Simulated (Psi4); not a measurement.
**RbF (SMILES [F][Rb]) at MP2/def2-TZVP (density fitting with def2-universal-jkfit, core potential, density fitting for correlation, sweep point 3)**

What is the vertical ionisation energy of RbF at MP2/def2-TZVP (density fitting with def2-universal-jkfit, core potential, density fitting for correlation, sweep point 3)? 

Program for the calculation: Psi4 1.11.

2 further runs of the same task are left out: 2 set aside as unsound or not needed.

### 1 Starting point

RbF has 2 atoms, charge 0, and is taken as a singlet. SMILES: `[F][Rb]`. Geometry: a GFN2-xTB relaxation, a rough one for these elements and not checked as a minimum.

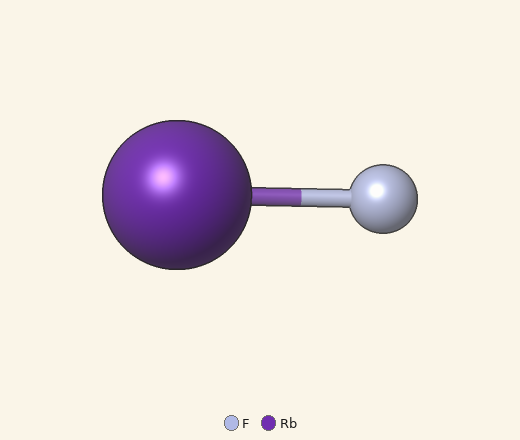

Viewed from a chosen angle; fluorine light blue, rubidium purple.

### 2 The energy at MP2/def2-TZVP (density fitting with def2-universal-jkfit, core potential, density fitting for correlation, sweep point 3)

The input, input.in:

```
memory 1.6 GB

molecule {
  0 1
  F      0.000000     0.000000     0.000000
  Rb     0.000000     0.000000     2.197590
  symmetry c1
}

set basis def2-TZVP
set puream true
set scf_type df
set num_frozen_docc 1
set df_basis_scf def2-universal-jkfit

e_tot = energy('mp2')
```

Started as:

```console
$ psi4 input.in input.out -n 1
```

input.out:

```text
[...]
    !!!  WARNING: ECP capability is in beta. Please check occupations closely.  !!!
[...]
  Running in c1 symmetry.
[...]
  Nuclear repulsion =   19.504709278923730
[...]
  Multiplicity = 1
[...]
  Nalpha       = 9
  Nbeta        = 9
[...]
    Number of basis functions: 64
[...]
   @DF-RHF iter   1:  -123.20210443970217   -1.02190e+00   8.40702e-03 DIIS/ADIIS
[...]
   @DF-RHF iter  10:  -123.31412730056489   -1.42109e-12   2.35453e-09 DIIS
[...]
    Orbital Energies [Eh]
    ---------------------
    Doubly Occupied:
       1A    -26.044349     2A     -1.540807     3A     -1.316974
       4A     -0.777495     5A     -0.777495     6A     -0.768151
       7A     -0.414509     8A     -0.414509     9A     -0.409229
[...]
  @DF-RHF Final Energy:  -123.31412730056489
   => Energetics <=
    Nuclear Repulsion Energy =             19.5047092789237304
    One-Electron Energy =                -220.7106328503590760
    Two-Electron Energy =                  77.8917962708704437
    Total Energy =                       -123.3141273005648912
[...]
 Multipole Moments:
 ------------------------------------------------------------------------------------
     Multipole            Electronic (a.u.)      Nuclear  (a.u.)        Total (a.u.)
 ------------------------------------------------------------------------------------
 L = 1.  Multiply by 2.5417464519 to convert [e a0] to [Debye]
 Dipole X            :          0.0000000            0.0000000            0.0000000
 Dipole Y            :          0.0000000            0.0000000            0.0000000
 Dipole Z            :         27.0972735          -23.7084696            3.3888038
 Magnitude           :                                                    3.3888038
[...]
```

Run time: 1.8 s. Hardware: 1 thread of Intel Xeon at 2.60GHz (Ice Lake), shared host; peak memory 0.19 GiB.

### 3 The doublet cation, same level

The input, input.in:

```
memory 1600 mb

molecule {
  1 2
  F      0.000000     0.000000     0.000000
  Rb     0.000000     0.000000     2.197590
  symmetry c1
}

set {
  reference       uhf
  puream          true
  scf_type        df
  num_frozen_docc 1
  df_basis_scf    def2-universal-jkfit
  maxiter         150
}

energy("mp2/def2-TZVP")
```

Started as:

```console
$ psi4 -n 1 input.in input.out
```

input.out:

```text
[...]
    !!!  WARNING: ECP capability is in beta. Please check occupations closely.  !!!
[...]
  Running in c1 symmetry.
[...]
  Nuclear repulsion =   19.504709278923730
[...]
  Multiplicity = 2
[...]
  Nalpha       = 9
  Nbeta        = 8
[...]
    Number of basis functions: 64
[...]
   @DF-UHF iter   1:  -122.97063485472732   -7.90431e-01   3.76391e-03 DIIS/ADIIS
[...]
   @DF-UHF iter  11:  -123.04181594527022   -1.36424e-12   5.24019e-09 DIIS
[...]
   @S^2 Observed:                7.544273681E-01
[...]
    Orbital Energies [Eh]
    ---------------------
    Alpha Occupied:
       1A    -26.631142     2A     -1.914852     3A     -1.779612
       4A     -1.130964     5A     -1.018228     6A     -1.018228
       7A     -0.961488     8A     -0.955421     9A     -0.955421
    Alpha Virtual:
      10A     -0.131848    11A     -0.088119    12A     -0.088119
      13A     -0.082988    14A     -0.057055    15A     -0.057055
      16A     -0.054329    17A     -0.054329    18A     -0.053383
      19A     -0.041934    20A     -0.009443    21A     -0.008533
      22A     -0.008533    23A     -0.008027    24A     -0.008027
      25A      0.002271    26A      0.002271    27A      0.033537
[...]
  @DF-UHF Final Energy:  -123.04181594527022
   => Energetics <=
    Nuclear Repulsion Energy =             19.5047092789237304
    One-Electron Energy =                -213.7983840491271508
    Two-Electron Energy =                  71.2518588249331941
    Total Energy =                       -123.0418159452702156
  UHF NO Occupations:
  HONO-2 :    7  A 1.9996865
  HONO-1 :    8  A 1.9986700
[...]
 Multipole Moments:
 ------------------------------------------------------------------------------------
     Multipole            Electronic (a.u.)      Nuclear  (a.u.)        Total (a.u.)
 ------------------------------------------------------------------------------------
 L = 1.  Multiply by 2.5417464519 to convert [e a0] to [Debye]
 Dipole X            :         -0.0000000            0.0000000           -0.0000000
 Dipole Y            :         -0.0000000            0.0000000           -0.0000000
 Dipole Z            :         24.3620389          -23.7084696            0.6535692
 Magnitude           :                                                    0.6535692
[...]
```

Wall time 1.8 s (1 thread of Intel Xeon at 2.60GHz (Ice Lake), shared host); peak memory 0.19 GiB.

### 4 Outcome

At MP2/def2-TZVP (density fitting with def2-universal-jkfit, core potential, density fitting for correlation, sweep point 3), 1 core orbital frozen:

```
                                                                  quantity          value
                                                 singlet RbF: total energy  -123.65445 Eh
                          singlet RbF: HOMO energy (Hartree–Fock orbitals)      -11.14 eV
                          singlet RbF: LUMO energy (Hartree–Fock orbitals)       -0.06 eV
                        singlet RbF: HOMO–LUMO gap (Hartree–Fock orbitals)       11.07 eV
                   singlet RbF: correlation energy (1 core orbital frozen)     -340.3 mEh
                                              doublet cation: total energy  -123.30436 Eh
doublet cation: HOMO energy (Hartree–Fock orbitals) (highest over α and β)      -24.65 eV
 doublet cation: LUMO energy (Hartree–Fock orbitals) (lowest over α and β)       -4.66 eV
                doublet cation: correlation energy (1 core orbital frozen)     -262.5 mEh
                         doublet cation: ⟨S²⟩ of the reference determinant          0.754
                        vertical ionisation energy (to the doublet cation)       9.527 eV
```

What this shows: Removing an electron at fixed nuclei costs 9.53 eV (220 kcal/mol).
